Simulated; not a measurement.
# Au wire along [100], 7 atoms a period: bands by functional and under strain

Aim: is the Au wire along [100], 7 atoms a period a metal or a semiconductor?

Method: DFT PBE, plane waves, PAW; relaxation of a wire's period, in the first sound run; inputs show where later runs differ.

### Step 1. The structure

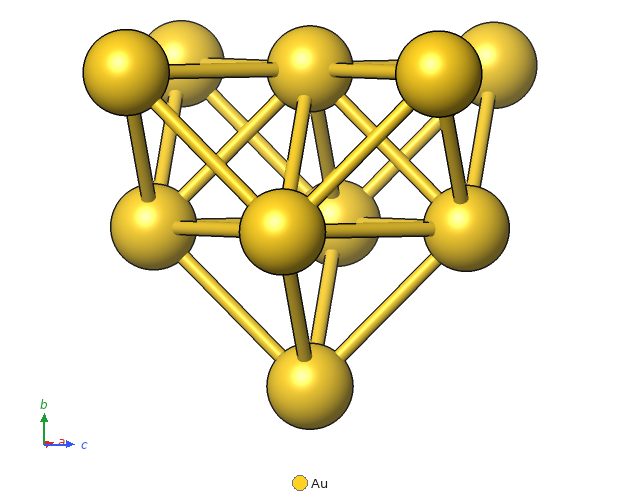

The starting structure, seen from the side, with the c axis across the page (gold yellow). Some periodic images of atoms are drawn too.

The cell holds 7 atoms: 7 Au. Its edges and angles: a = 10.960 Å, b = 10.960 Å, c = 4.160 Å, α = 90.0°, β = 90.0°, γ = 90.0°. Vacuum lies along a and b. The structure's axis is c.

### Step 2. Relaxing the period

Band widths follow the bond lengths, so the wire is relaxed first. The atoms and the third cell vector are free; the box across stays fixed as vacuum. A Fermi-Dirac smearing is set since the result may be a metal. The pressure printed is a third of the stress's trace over the whole box, vacuum included; only the stress along the axis is relaxed.

Input file input.yaml:

```yaml
crystal:
  lattice:
    - [10.96, 0.0, 0.0]
    - [0.0, 10.96, 0.0]
    - [0.0, 0.0, 4.16]
  atoms:
    - { symbol: Au, position: [0.310218978, 0.689781022, 0.0] }
    - { symbol: Au, position: [0.5, 0.5, 0.0] }
    - { symbol: Au, position: [0.689781022, 0.689781022, 0.0] }
    - { symbol: Au, position: [0.310218978, 0.5, 0.5] }
    - { symbol: Au, position: [0.5, 0.310218978, 0.5] }
    - { symbol: Au, position: [0.5, 0.689781022, 0.5] }
    - { symbol: Au, position: [0.689781022, 0.5, 0.5] }
kpoints:
  mp_grid: { grid: [1, 1, 20] }
scf:
  occupations: { method: fermi_dirac, width: 0.05 }
hamiltonian:
  xc: pbe
relax:
  cell: { fix: [a, b, alpha, beta, gamma] }
  max_steps: 60
```

Run with:

```sh
$ dft run input.yaml --threads 8 --pin off --max-ram 16384MiB --backend cpu --events-out ev --progress --plain --runs-dir out
```

Numbers of over 12 decimals in the logs are rounded to 6 here.

The program printed:

```text
Engine: dft, x86_64-unknown-linux-gnu
Pseudopotentials: kind: paw
Pseudopotential: Au, paw, valence charge 19, recommended cutoff 420 eV (normal), Au.paw
Functional definition: PBE
  parameter kappa = 0.804
  parameter beta = 0.066725
  exchange = pbe_x(kappa = kappa, mu = beta*pi^2/3)
  correlation = pbe_c(beta = beta)
Crystal: 7 atoms, lattice volume = 499.706 Å³
Basis set: ecut = 420 eV, 9757 PW (Γ), exchange–correlation on 150×150×60 points (8 copies of the dense FFT grid, shifted against one another)
Bands: 80, of which v1, the nominal top of the filled ones, is band 67 counted from 1 (66 counted from 0)
Symmetry: 4 space group operations
Space group: Pmm2 (ITA 25), of the structure as read, at distance tolerance 7.9e-5 Å
k-points: 11 of 20
Non-local potential: Au, projectors of the file, l = 0: 3, l = 1: 2, l = 2: 2, l = 3: 1
PAW form: soft (Blöchl's): semilocal exchange-correlation on the pseudo side does not see the compensation charge
PAW one-centre angular grid: Au, 590 points (default); XC on 64 Gauss nodes
Initial density: superposition of atomic densities (neutral atoms: chi_scale 0, normalization atom), corrected by the library's trained network
Initial wavefunctions: pseudopotential atomic-orbital guess
Functional: x = pbe(κ = 0.804, μ = 0.219515), c = pbe(β = 0.066725)
SCF iter   1: F=—  HF=-92039.110431 eV  |F-HF|=—  |Δ(HF+E_count)|=         —  Δρ=2.77e-3  dr2=7.91e-2  ethr=1.77e-3  ⟨swp⟩=6.5  Hψ=3436  notcnv=0  defer=19
preconditioner: auto → LDOS  [metal: Δε(μ)=0.026 eV  Ē_g=6.690 eV  σ=0.050 eV  W_gap=0.13  n_scr=86 (ndim 8)  ℏωp=14.6 eV  f_vac=0.611  D(μ)=3.85/eV (n_scr^D=12)  β→1.0]
SCF iter   2: F=—  HF=-92039.112651 eV  |F-HF|=—  |Δ(HF+E_count)|=   2.22e-3  Δρ=1.67e-3  dr2=2.40e-2  ethr=5.95e-5  ⟨swp⟩=2.2  Hψ=1530  notcnv=0  defer=57
SCF iter   3: F=—  HF=-92039.110030 eV  |F-HF|=—  |Δ(HF+E_count)|=   2.62e-3  Δρ=9.24e-4  dr2=1.05e-2  ethr=1.80e-5  ⟨swp⟩=2.0  Hψ=1536  notcnv=0  defer=57
SCF iter   4: F=—  HF=-92039.108104 eV  |F-HF|=—  |Δ(HF+E_count)|=   1.93e-3  Δρ=3.48e-4  dr2=1.34e-3  ethr=7.86e-6  ⟨swp⟩=2.1  Hψ=1244  notcnv=0  defer=57
SCF iter   5: F=—  HF=-92039.107864 eV  |F-HF|=—  |Δ(HF+E_count)|=   2.40e-4  Δρ=1.01e-4  dr2=1.63e-4  ethr=1.01e-6  ⟨swp⟩=2.1  Hψ=1243  notcnv=0  defer=57
SCF iter   6: F=—  HF=-92039.107845 eV  |F-HF|=—  |Δ(HF+E_count)|=   1.94e-5  Δρ=2.72e-5  dr2=6.44e-6  ethr=1.22e-7  ⟨swp⟩=2.0  Hψ=1255  notcnv=0  defer=57
SCF iter   7: F=—  HF=-92039.107666 eV  |F-HF|=—  |Δ(HF+E_count)|=   1.79e-4  Δρ=1.03e-5  dr2=9.21e-7  ethr=4.84e-9  ⟨swp⟩=2.3  Hψ=1449  notcnv=0  defer=57
SCF iter   8: F=-92039.107666 eV  HF=-92039.107666 eV  |F-HF|=1.52e-8  |Δ(HF+E_count)|=   2.95e-8  Δρ=3.05e-6  dr2=7.51e-8  ethr=7.52e-11  ⟨swp⟩=3.0  Hψ=3565  notcnv=0
SCF 1 converged in 8 iterations: F = -92039.107666 eV  dr2 = 7.51e-8
  greatest PAW one-centre occupation: 1.000 electrons in one spin orbital (limit 2), on the Au atom at site 1 (counted from 0), in its partial waves of l = 0
relax step   1: F+E_penalty+E_count = -92039.10766593 eV  Δ(F+E_penalty+E_count) = +0.000e0 eV  max|allowed force component| = 1.156e0 eV/Å  Δτ_max = 0.0000 Å  P = -2.192 GPa  Ω = 499.706 Å³  fix = [a, b, alpha, beta, gamma]  reactions: a -2.044, b -2.075 GPa  (8 SCF iters, dr2 threshold 1.00e-7 eV, accepted)
Crystal: 7 atoms, lattice volume = 491.252 Å³
Basis set: ecut = 420 eV, 9605 PW (Γ), exchange–correlation on 150×150×60 points (8 copies of the dense FFT grid, shifted against one another)
Initial density: handed on by an earlier stage of this run
Initial wavefunctions: those handed on with the density
iter 1 solved again at ethr=1.39e-4 eV; its pass at ethr=3.10e-3 eV (dr2=1.85e-1 eV) is discarded
SCF iter   1: F=—  HF=-92039.774777 eV  |F-HF|=—  |Δ(HF+E_count)|=         —  Δρ=5.90e-3  dr2=1.85e-1  ethr=1.39e-4  ⟨swp⟩=3.8  Hψ=4359  notcnv=0
preconditioner: auto → LDOS  [metal: Δε(μ)=0.095 eV  Ē_g=7.037 eV  σ=0.050 eV  W_gap=0.41  n_scr=86 (ndim 8)  ℏωp=14.7 eV  f_vac=0.634  D(μ)=2.62/eV (n_scr^D=8)  β→1.0]
SCF iter   2: F=—  HF=-92039.805081 eV  |F-HF|=—  |Δ(HF+E_count)|=   3.03e-2  Δρ=6.36e-3  dr2=2.89e-1  ethr=1.39e-4  ⟨swp⟩=3.8  Hψ=1865  notcnv=0
SCF iter   3: F=—  HF=-92039.729615 eV  |F-HF|=—  |Δ(HF+E_count)|=   7.55e-2  Δρ=9.09e-4  dr2=3.92e-3  ethr=1.39e-4  ⟨swp⟩=2.3  Hψ=1501  notcnv=0  defer=34
SCF iter   4: F=—  HF=-92039.729023 eV  |F-HF|=—  |Δ(HF+E_count)|=   5.92e-4  Δρ=3.31e-4  dr2=1.18e-3  ethr=2.95e-6  ⟨swp⟩=2.1  Hψ=1625  notcnv=0  defer=47
SCF iter   5: F=—  HF=-92039.728794 eV  |F-HF|=—  |Δ(HF+E_count)|=   2.29e-4  Δρ=9.83e-5  dr2=8.68e-5  ethr=8.89e-7  ⟨swp⟩=2.0  Hψ=1258  notcnv=0  defer=47
SCF iter   6: F=—  HF=-92039.728551 eV  |F-HF|=—  |Δ(HF+E_count)|=   2.43e-4  Δρ=3.30e-5  dr2=7.73e-6  ethr=6.52e-8  ⟨swp⟩=2.0  Hψ=1258  notcnv=0  defer=47
SCF iter   7: F=—  HF=-92039.728552 eV  |F-HF|=—  |Δ(HF+E_count)|=   1.23e-6  Δρ=1.24e-5  dr2=1.30e-6  ethr=5.81e-9  ⟨swp⟩=2.0  Hψ=1260  notcnv=0  defer=47
SCF iter   8: F=-92039.728552 eV  HF=-92039.728552 eV  |F-HF|=2.14e-8  |Δ(HF+E_count)|=   2.26e-8  Δρ=4.55e-6  dr2=1.01e-7  ethr=5.26e-10  ⟨swp⟩=5.0  Hψ=2954  notcnv=0
SCF 2 converged in 8 iterations: F = -92039.728552 eV  dr2 = 1.01e-7
relax step   2: F+E_penalty+E_count = -92039.72855247 eV  Δ(F+E_penalty+E_count) = -6.209e-1 eV  max|allowed force component| = 7.682e-1 eV/Å  Δτ_max = 0.1994 Å  P = +0.328 GPa  Ω = 491.252 Å³  energy of the carried Pulay correction = +6.924e-4 eV  fix = [a, b, alpha, beta, gamma]  reactions: a +0.243, b +0.555 GPa  (8 SCF iters, dr2 threshold 7.00e-7 eV, accepted)
Crystal: 7 atoms, lattice volume = 496.211 Å³
Basis set: ecut = 420 eV, 9709 PW (Γ), exchange–correlation on 150×150×60 points (8 copies of the dense FFT grid, shifted against one another)
iter 1 solved again at ethr=6.51e-5 eV; its pass at ethr=3.10e-3 eV (dr2=8.66e-2 eV) is discarded
SCF iter   1: F=—  HF=-92039.901432 eV  |F-HF|=—  |Δ(HF+E_count)|=         —  Δρ=4.45e-3  dr2=8.85e-2  ethr=6.51e-5  ⟨swp⟩=3.1  Hψ=4265  notcnv=0
preconditioner: auto → LDOS  [metal: Δε(μ)=0.076 eV  Ē_g=7.121 eV  σ=0.050 eV  W_gap=0.36  n_scr=86 (ndim 8)  ℏωp=14.6 eV  f_vac=0.635  D(μ)=2.41/eV (n_scr^D=8)  β→1.0]
SCF iter   2: F=—  HF=-92039.912191 eV  |F-HF|=—  |Δ(HF+E_count)|=   1.08e-2  Δρ=3.96e-3  dr2=1.22e-1  ethr=6.51e-5  ⟨swp⟩=3.0  Hψ=1789  notcnv=0
SCF iter   3: F=—  HF=-92039.875411 eV  |F-HF|=—  |Δ(HF+E_count)|=   3.68e-2  Δρ=7.60e-4  dr2=5.12e-3  ethr=6.51e-5  ⟨swp⟩=2.1  Hψ=1658  notcnv=0  defer=5
SCF iter   4: F=—  HF=-92039.874531 eV  |F-HF|=—  |Δ(HF+E_count)|=   8.81e-4  Δρ=2.59e-4  dr2=5.40e-4  ethr=3.85e-6  ⟨swp⟩=2.0  Hψ=1444  notcnv=0  defer=24
SCF iter   5: F=—  HF=-92039.874271 eV  |F-HF|=—  |Δ(HF+E_count)|=   2.59e-4  Δρ=1.02e-4  dr2=1.26e-4  ethr=4.06e-7  ⟨swp⟩=2.0  Hψ=1266  notcnv=0  defer=24
SCF iter   6: F=—  HF=-92039.874251 eV  |F-HF|=—  |Δ(HF+E_count)|=   1.98e-5  Δρ=3.41e-5  dr2=1.62e-5  ethr=9.44e-8  ⟨swp⟩=2.0  Hψ=1267  notcnv=0  defer=24
SCF iter   7: F=—  HF=-92039.874251 eV  |F-HF|=—  |Δ(HF+E_count)|=   4.92e-9  Δρ=1.26e-5  dr2=3.21e-6  ethr=1.22e-8  ⟨swp⟩=2.0  Hψ=1257  notcnv=0  defer=24
SCF iter   8: F=-92039.874251 eV  HF=-92039.874251 eV  |F-HF|=3.29e-9  |Δ(HF+E_count)|=   2.73e-8  Δρ=3.97e-6  dr2=1.27e-7  ethr=5.26e-10  ⟨swp⟩=5.0  Hψ=3081  notcnv=0
SCF 3 converged in 8 iterations: F = -92039.874251 eV  dr2 = 1.27e-7
relax step   3: F+E_penalty+E_count = -92039.87425147 eV  Δ(F+E_penalty+E_count) = -1.457e-1 eV  max|allowed force component| = 3.117e-1 eV/Å  Δτ_max = 0.1619 Å  P = +0.159 GPa  Ω = 496.211 Å³  energy of the carried Pulay correction = +2.848e-4 eV  fix = [a, b, alpha, beta, gamma]  reactions: a -0.117, b +0.342 GPa  (8 SCF iters, dr2 threshold 7.00e-7 eV, accepted)
[...]
relax step   4: F+E_penalty+E_count = -92039.99128111 eV  Δ(F+E_penalty+E_count) = -1.170e-1 eV  max|allowed force component| = 1.776e-1 eV/Å  Δτ_max = 0.1946 Å  P = -0.002 GPa  Ω = 507.548 Å³  energy of the carried Pulay correction = -6.319e-4 eV  fix = [a, b, alpha, beta, gamma]  reactions: a -0.206, b -0.003 GPa  (8 SCF iters, dr2 threshold 7.00e-7 eV, accepted)
[...]
relax step   5: F+E_penalty+E_count = -92040.09272573 eV  Δ(F+E_penalty+E_count) = -1.014e-1 eV  max|allowed force component| = 1.620e-1 eV/Å  Δτ_max = 0.2000 Å  P = +0.080 GPa  Ω = 522.840 Å³  energy of the carried Pulay correction = -1.836e-3 eV  fix = [a, b, alpha, beta, gamma]  reactions: a -0.071, b -0.056 GPa  (9 SCF iters, dr2 threshold 7.00e-7 eV, accepted)
[...]
relax step   6: F+E_penalty+E_count = -92040.09632296 eV  Δ(F+E_penalty+E_count) = -3.597e-3 eV  max|allowed force component| = 2.667e-1 eV/Å  Δτ_max = 0.1666 Å  P = -0.251 GPa  Ω = 546.439 Å³  energy of the carried Pulay correction = -3.626e-3 eV  fix = [a, b, alpha, beta, gamma]  reactions: a -0.023, b -0.110 GPa  (9 SCF iters, dr2 threshold 7.00e-7 eV, accepted)
[...]
relax step   7: F+E_penalty+E_count = -92040.13095209 eV  Δ(F+E_penalty+E_count) = -3.463e-2 eV  max|allowed force component| = 3.128e-2 eV/Å  Δτ_max = 0.0584 Å  P = +0.027 GPa  Ω = 535.827 Å³  energy of the carried Pulay correction = -2.831e-3 eV  fix = [a, b, alpha, beta, gamma]  reactions: a +0.050, b +0.002 GPa  (8 SCF iters, dr2 threshold 7.00e-7 eV, accepted)
[...]
relax step   8: F+E_penalty+E_count = -92040.13149017 eV  Δ(F+E_penalty+E_count) = -5.381e-4 eV  max|allowed force component| = 9.342e-3 eV/Å  Δτ_max = 0.0078 Å  P = +0.028 GPa  Ω = 536.541 Å³  energy of the carried Pulay correction = -2.885e-3 eV  fix = [a, b, alpha, beta, gamma]  reactions: a +0.048, b +0.031 GPa  (7 SCF iters, dr2 threshold 6.11e-8 eV, accepted)
Initial wavefunctions: pseudopotential atomic-orbital guess (no wavefunctions were taken with the density)
iter 1 solved again at ethr=2.51e-6 eV; its pass at ethr=3.10e-3 eV (dr2=3.33e-3 eV) is discarded
SCF iter   1: F=—  HF=-92040.097962 eV  |F-HF|=—  |Δ(HF+E_count)|=         —  Δρ=5.54e-4  dr2=6.76e-5  ethr=2.51e-6  ⟨swp⟩=3.1  Hψ=5986  notcnv=0
preconditioner: auto → LDOS  [metal: Δε(μ)=0.016 eV  Ē_g=7.108 eV  σ=0.050 eV  W_gap=0.08  n_scr=94 (ndim 8)  ℏωp=14.1 eV  f_vac=0.658  D(μ)=2.94/eV (n_scr^D=8)  β→1.0]
SCF iter   2: F=—  HF=-92040.135036 eV  |F-HF|=—  |Δ(HF+E_count)|=   3.71e-2  Δρ=3.62e-5  dr2=2.44e-5  ethr=5.08e-8  ⟨swp⟩=3.5  Hψ=1929  notcnv=0
SCF iter   3: F=—  HF=-92040.134980 eV  |F-HF|=—  |Δ(HF+E_count)|=   5.58e-5  Δρ=2.72e-5  dr2=5.87e-6  ethr=1.83e-8  ⟨swp⟩=2.0  Hψ=1272  notcnv=0
SCF iter   4: F=—  HF=-92040.134461 eV  |F-HF|=—  |Δ(HF+E_count)|=   5.19e-4  Δρ=1.64e-5  dr2=2.99e-6  ethr=4.42e-9  ⟨swp⟩=2.4  Hψ=1319  notcnv=0
SCF iter   5: F=—  HF=-92040.134496 eV  |F-HF|=—  |Δ(HF+E_count)|=   3.47e-5  Δρ=7.71e-6  dr2=7.33e-7  ethr=2.25e-9  ⟨swp⟩=2.3  Hψ=1298  notcnv=0
SCF iter   6: F=—  HF=-92040.134497 eV  |F-HF|=—  |Δ(HF+E_count)|=   1.13e-6  Δρ=1.79e-6  dr2=9.22e-8  ethr=5.51e-10  ⟨swp⟩=2.0  Hψ=1304  notcnv=0
SCF iter   7: F=—  HF=-92040.134497 eV  |F-HF|=—  |Δ(HF+E_count)|=   5.09e-7  Δρ=7.53e-7  dr2=7.21e-9  ethr=6.93e-11  ⟨swp⟩=2.2  Hψ=1270  notcnv=0
SCF iter   8: F=—  HF=-92040.134497 eV  |F-HF|=—  |Δ(HF+E_count)|=   6.20e-9  Δρ=2.92e-7  dr2=1.05e-9  ethr=5.42e-12  ⟨swp⟩=2.0  Hψ=1294  notcnv=0
SCF iter   9: F=—  HF=-92040.134497 eV  |F-HF|=—  |Δ(HF+E_count)|=  4.37e-10  Δρ=1.05e-7  dr2=7.29e-11  ethr=1.00e-12  ⟨swp⟩=2.0  Hψ=1247  notcnv=0
SCF iter  10: F=-92040.134497 eV  HF=-92040.134497 eV  |F-HF|=1.02e-10  |Δ(HF+E_count)|=    0.00e0  Δρ=4.17e-8  dr2=9.30e-12  ethr=1.00e-12  ⟨swp⟩=5.0  Hψ=3112  notcnv=0
SCF 9 converged in 10 iterations: F = -92040.134497 eV  dr2 = 9.30e-12
relax step   9: F+E_penalty+E_count = -92040.13449747 eV  Δ(F+E_penalty+E_count) = -3.007e-3 eV  max|allowed force component| = 9.070e-3 eV/Å  Δτ_max = 0.0000 Å  P = +0.028 GPa  Ω = 536.541 Å³  fix = [a, b, alpha, beta, gamma]  reactions: a +0.046, b +0.030 GPa  stress off target by 8.87e-3 GPa on what of the cell is left free  SCF on the basis re-selected at this cell (its energy is not comparable with the rows above)  (10 SCF iters)
basis re-selected at this cell: Δ(F+E_penalty+E_count) = -3.007e-3 eV, ΔP = -0.000 GPa vs the last step (what re-selecting the basis moved, of the pressure what is left beyond the Pulay correction that the steps carried, after the strain that the cell walked since its last selection, with what the two solves' SCF thresholds leave and, on support functions, any second-order correction that the steps lacked; it is no m [...]
SCF converged after 10 iterations
Free energy (F): -92040.134497 eV
Harris-Foulkes:  -92040.134497 eV  (|F-HF|=1.02e-10)
Internal energy: -92040.111217 eV  (E = F + TS)
E sigma→0 (E₀):  -92040.122857 eV
Entropy (-TS):   -0.023281 eV (-3.326 meV/atom)
Fermi energy:    0.646513 eV
--- Per-component energies (eV) ---
  E_band       = -3975.391602
  E_kinetic    = 4236.028802
  E_local      = -60498.882850  (includes V_loc(G=0)·N_el)
  E_nonlocal   = 523.958675
  E_hartree    = 28109.199408
  E_xc         = -1587.630475
  E_vxc        = -1914.045060  (∫ρ·V_xc dr)
  E_paw        = -67952.271517  (= ΣΔE_a)
  E_vpaw       = -2540.859977  (= ΣTr[D̂ρ^β])
  E_aug_tail   = 0.010003  (compensation charges beyond the density's cutoff)
  E_ewald      = 5129.476738
  E_smearing   = -0.023281  (= −TS)
  E_closure    = -0.000000  (closes the sum)
  Σ components = -92040.134497   (vs F -92040.134497, Δ=0.00e0)
--- Forces (eV/Å), atoms counted from 1 ---
  atom   1  Au    -0.00906955    -0.00205641     0.00000000
  atom   2  Au     0.00000000     0.00129958     0.00000000
  atom   3  Au     0.00906955    -0.00205641     0.00000000
  atom   4  Au    -0.00588236    -0.00153842     0.00000000
  atom   5  Au     0.00000000     0.00081995     0.00000000
  atom   6  Au     0.00000000     0.00506203     0.00000000
  atom   7  Au     0.00588236    -0.00153842     0.00000000
  max |Σ_I F_I| component: 8.08e-6 eV/Å
--- Stress (GPa, compression-positive) ---
        0.045619       0.000000       0.000000
        0.000000       0.029881       0.000000
        0.000000       0.000000       0.008868
  P = ⅓ Tr σ = 0.0281 GPa (0.281 kbar)
--- Relaxed structure (8 steps of the walk, 8 accepted, 1 SCFs on fresh bases) ---
  F+E_penalty+E_count = -92040.13449747 eV   max|allowed force component| = 9.070e-3 eV/Å   (the final SCF, on the basis selected at the relaxed cell)
  cell:  # Å, volume = 536.5407 Å³
    - [10.96, 0.0, 0.0]
    - [0.0, 10.96, 0.0]
    - [0.0, 0.0, 4.466647]
  atoms:
    - { symbol: Au, position: [0.362051, 0.671026, 0.0] }
    - { symbol: Au, position: [0.5, 0.440987, 0.0] }
    - { symbol: Au, position: [0.637949, 0.671026, 0.0] }
    - { symbol: Au, position: [0.361202, 0.524652, 0.5] }
    - { symbol: Au, position: [0.5, 0.305081, 0.5] }
    - { symbol: Au, position: [0.5, 0.742139, 0.5] }
    - { symbol: Au, position: [0.638798, 0.524652, 0.5] }
```

Wall time 14 s (8 threads of AMD EPYC 9R45, shared host); peak memory 1.8 GiB.

Relaxation path:

```csv
step,energy less that of the first step (eV),largest force component (eV/Å),pressure (GPa),volume (Å³)
1,0.0000,1.1565,-2.19,499.71
2,-0.6209,0.7682,0.33,491.25
3,-0.7666,0.3117,0.16,496.21
4,-0.8836,0.1776,0.00,507.55
5,-0.9851,0.1620,0.08,522.84
6,-0.9887,0.2667,-0.25,546.44
7,-1.0233,0.0313,0.03,535.83
8,-1.0238,0.0093,0.03,536.54
9*,-1.0268,0.0091,0.03,536.54
```

Relaxation steps marked * repeat the geometry before them on a plane-wave basis chosen anew for their cell, so energy and pressure can jump there.

Forces are held to the 4 operations that the run works with; a distortion that breaks them can't arise in this run.

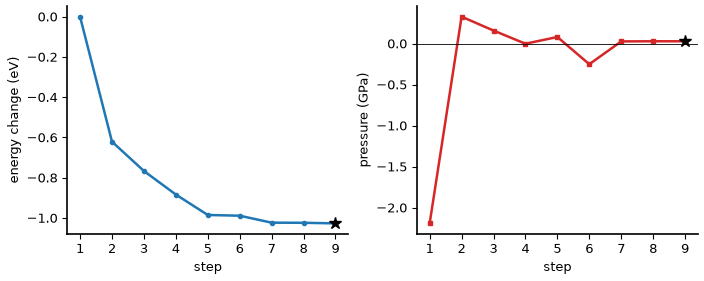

Energy and pressure along the relaxation. Stars mark steps on a basis chosen anew.

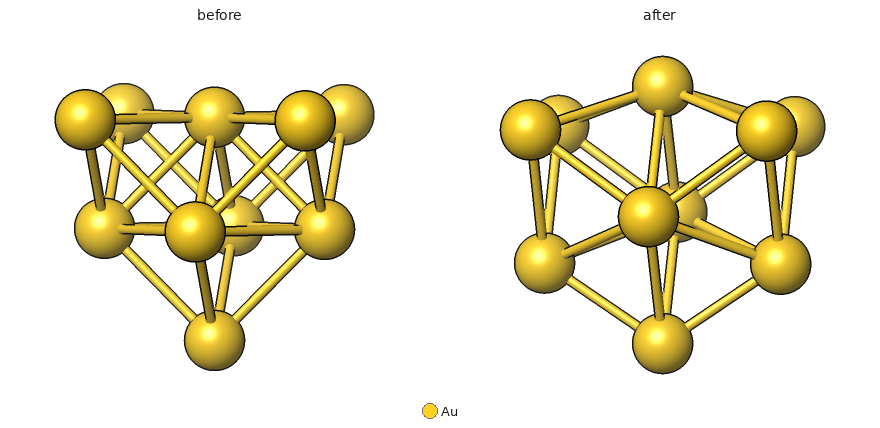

Before and after, at one scale.

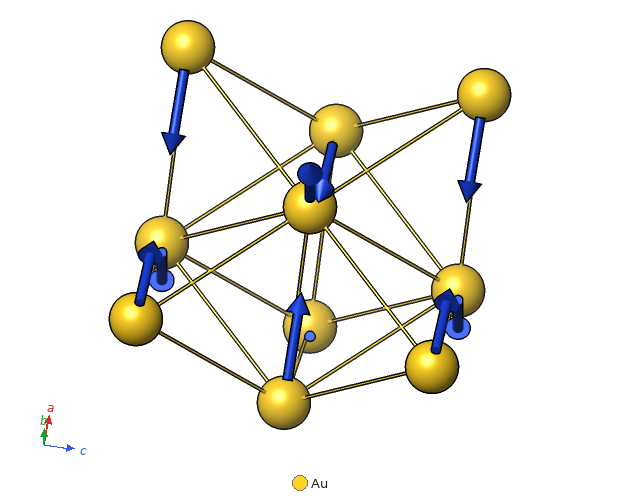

Displacements in the relaxation, exaggerated, measured against the changing cell; the longest in the cell stands for 0.65 Å. Some periodic images of atoms are drawn too.

```csv
cell as run,before,after,change
c (Å),4.160,4.467,+7.4 %
```

The atoms that moved most (Å, along periodic axes as changes of fractional coordinates times the final cell, across vacuum about the mean position):

```csv
atom,dx,dy,dz,length
Au2,0.000,-0.647,0.000,0.647
Au7,-0.559,0.270,0.000,0.621
Au4,0.559,0.270,0.000,0.621
Au3,-0.568,-0.206,0.000,0.604
Au1,0.568,-0.206,0.000,0.604
Au6,0.000,0.574,0.000,0.574
Au5,0.000,-0.056,0.000,0.056
```

Numbers from this step:

* energy at zero smearing: -92040.1229 eV
* cell length along the wire: 4.467 Å

The cell's length comes to 4.467 Å with spin left out. 2 contacts a cell pass between under 1.1 and over 1.27 times the sum of covalent radii, so the wire has rearranged from the shape that names it.

[end of part 1 of 3]

[Logs are printed without paths, hosts, clocks, repeated set-up lines and the standing remarks that a program may print on its own settings, such as how far it seeks lower states.]

[Hosts, paths, dates, database ids (printed as entryN), source tags and the programs' standing remarks are cut or masked in the printed files.]
